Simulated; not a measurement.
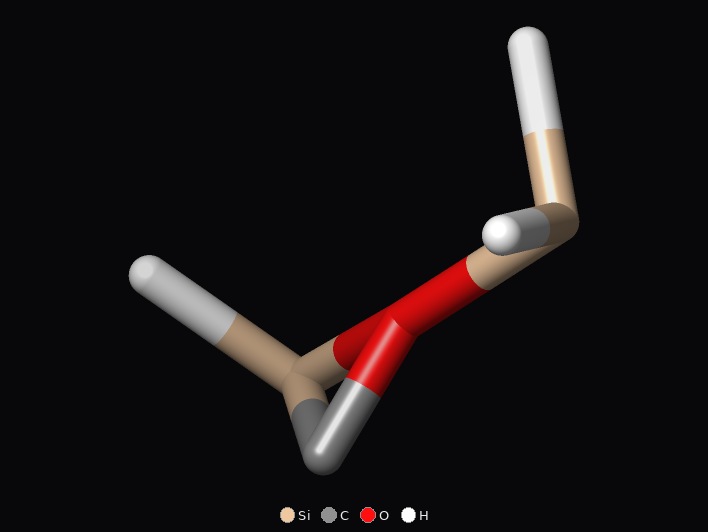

Starting geometry of the run.

Input:

```yaml
crystal:
  periodic: [false, false, false]
  atoms:
    - {symbol: Si, position_ang: [-1.026630, 1.279520, -0.032435]}
    - {symbol: C, position_ang: [-0.016707, -1.146586, 1.097972]}
    - {symbol: Si, position_ang: [1.811706, -0.790508, 0.809396]}
    - {symbol: O, position_ang: [0.127145, -0.070590, 0.395016]}
    - {symbol: H, position_ang: [-0.477065, 1.712938, -1.367973]}
    - {symbol: H, position_ang: [-2.333690, 0.597500, -0.386199]}
    - {symbol: H, position_ang: [1.915242, -1.582264, -0.515767]}
basis:
  gaussian: {orbitals: def2-SVPD}
total_charge: -1
hamiltonian: {xc: pbe, dispersion: d4}
relax: {f_tol: 0.03, max_steps: 250}
```

It was started with:

```sh
dft run in.yaml --threads 2 --pin off --events-out ev --progress --plain --max-ram 4352MiB
```

Output (its end):

```
mean field -18866.20679377 eV, -693.3203116967 hartree, gradient 1.2e-5 eV, S^2 0.000000; 1 other end points of the search recorded, 0 dependent functions left out
the calculation of the forces begins
reference -18866.20683901 eV, -693.3203133594 hartree; 23, 23 occupied and 92, 92 virtual orbitals, 1002 factors
Total energy: -18866.42360367 eV, -693.3282793136 hartree
Atom 0 at    -1.081309     1.475668     0.033213 Å, force    -0.011970     0.002072     0.002497 eV/Å
Atom 1 at    -0.062654    -1.197546     1.051822 Å, force    -0.015553     0.004688    -0.003492 eV/Å
Atom 2 at     1.872900    -0.801186     0.801663 Å, force     0.018155    -0.004792     0.003198 eV/Å
Atom 3 at     0.066720    -0.018653     0.501757 Å, force     0.006846    -0.002238     0.000840 eV/Å
Atom 4 at    -0.433069     1.525883    -1.372642 Å, force     0.001935     0.000117    -0.005255 eV/Å
Atom 5 at    -2.222342     0.531037    -0.429095 Å, force     0.001558    -0.000726     0.002811 eV/Å
Atom 6 at     1.859754    -1.515194    -0.586708 Å, force    -0.000970     0.000879    -0.000599 eV/Å
Dipole moment:     0.135931    -0.032596    -0.068966 e Å
```

The run behind this (7 atoms in its input) took 13 s (wall time) on 2 threads of Arm Neoverse V2. The host was shared with other jobs. The program was a development build.
